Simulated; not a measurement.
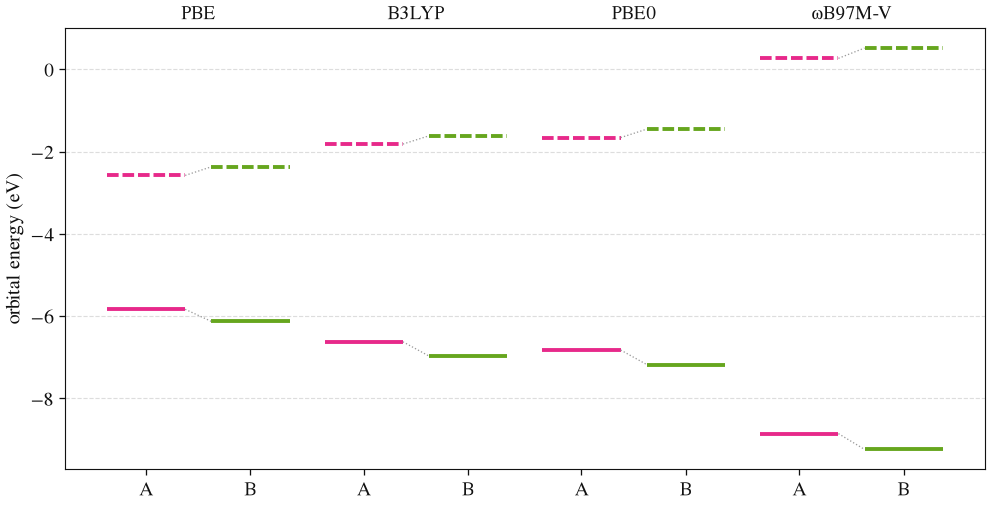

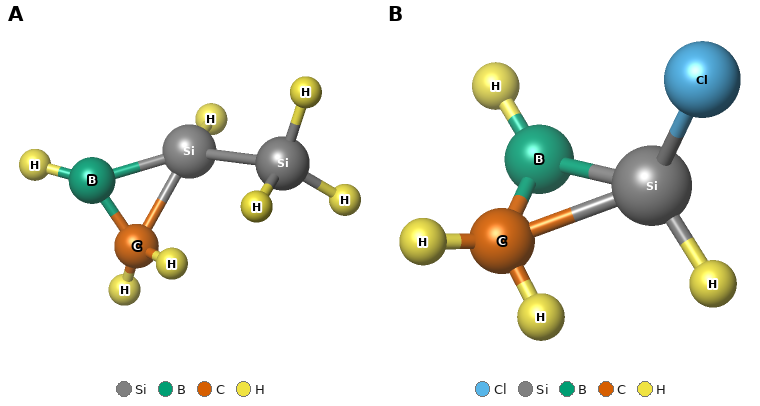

One change: A, CH₇BSi₂ (SMILES [SiH3][Si@@H]1BC1), becomes B, CH₄BClSi (SMILES Cl[Si@@H]1BC1). SiH₃ on Si is replaced by Cl. HOMO (solid) and LUMO (dashed) computed in def2-TZVPP at PBE0-D4/def2-TZVP geometries, both minima by their frequencies, gas phase. Empty levels above zero depend strongly on the basis.

Question: What does the change do to HOMO and LUMO?

Answer: PBE: the HOMO falls by 0.29 eV, the LUMO rises by 0.21 eV, and the separation goes from 3.25 to 3.76 eV. B3LYP: the HOMO falls by 0.35 eV, the LUMO rises by 0.20 eV, and the separation goes from 4.81 to 5.35 eV. PBE0: the HOMO falls by 0.35 eV, the LUMO rises by 0.21 eV, and the separation goes from 5.16 to 5.72 eV. ωB97M-V: the HOMO falls by 0.38 eV, the LUMO rises by 0.25 eV, and the separation goes from 9.12 to 9.76 eV.

Question: Do the functionals agree on the effect?

Answer: They agree on the direction for both levels; the HOMO shift lies between −0.38 and −0.29 eV and the LUMO shift between 0.20 and 0.25 eV, while the separations themselves differ by up to 6.0 eV between functionals.
